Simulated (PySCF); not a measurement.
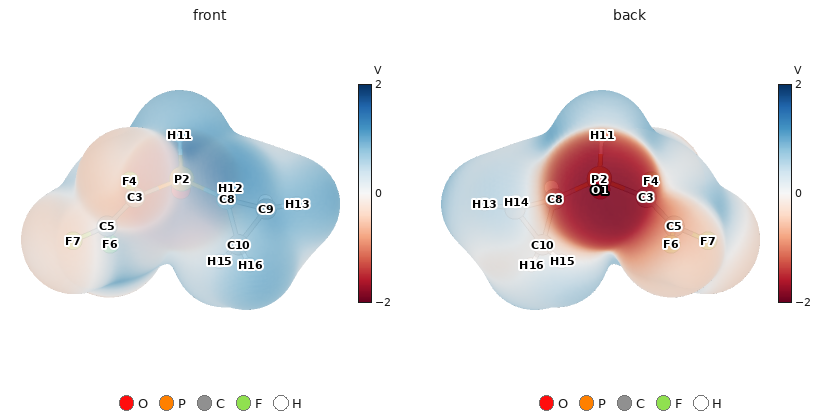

Figure. C5H6F3OP. The molecular electrostatic potential painted on the density surface at 0.001 e/bohr³, seen from the front and from behind; the colour scale runs from red (negative) to blue (positive).

Geometry: GFN2-xTB.

Method: PBE0/pcSseg-1, SCF density, gas phase, non-relativistic (PySCF 2.14.0).

```xyz
16

O    -0.0105   -1.2981   -1.3720
P     0.1957   -1.1250    0.0586
C     1.8372   -0.4493    0.5063
F     2.1769   -0.5324    1.8038
C     2.6678    0.1257   -0.3562
F     2.3999    0.2596   -1.6365
F     3.8533    0.6397   -0.0729
C    -0.9642   -0.0321    0.9143
C    -2.2994    0.1399    0.2477
C    -1.2941    1.2338    0.1699
H     0.2287   -2.2997    0.8100
H    -0.8997   -0.0099    1.9931
H    -3.1667    0.2647    0.8780
H    -2.4783   -0.4343   -0.6502
H    -0.8046    1.3914   -0.7813
H    -1.4494    2.1350    0.7434
```

Describe the electrostatic potential map.

The most negative region (about −1.8 V, or −42 kcal/mol for a unit charge) lies over O1, the most positive (about +1.1 V, or +25 kcal/mol for a unit charge) over P2, C8 and H12. O1 is a likely acceptor of a hydrogen bond.

Run time: the PBE0/pcSseg-1 NMR shielding run behind this (16 atoms in its input) needed 2.2 min (wall time) on one thread (processor not recorded).
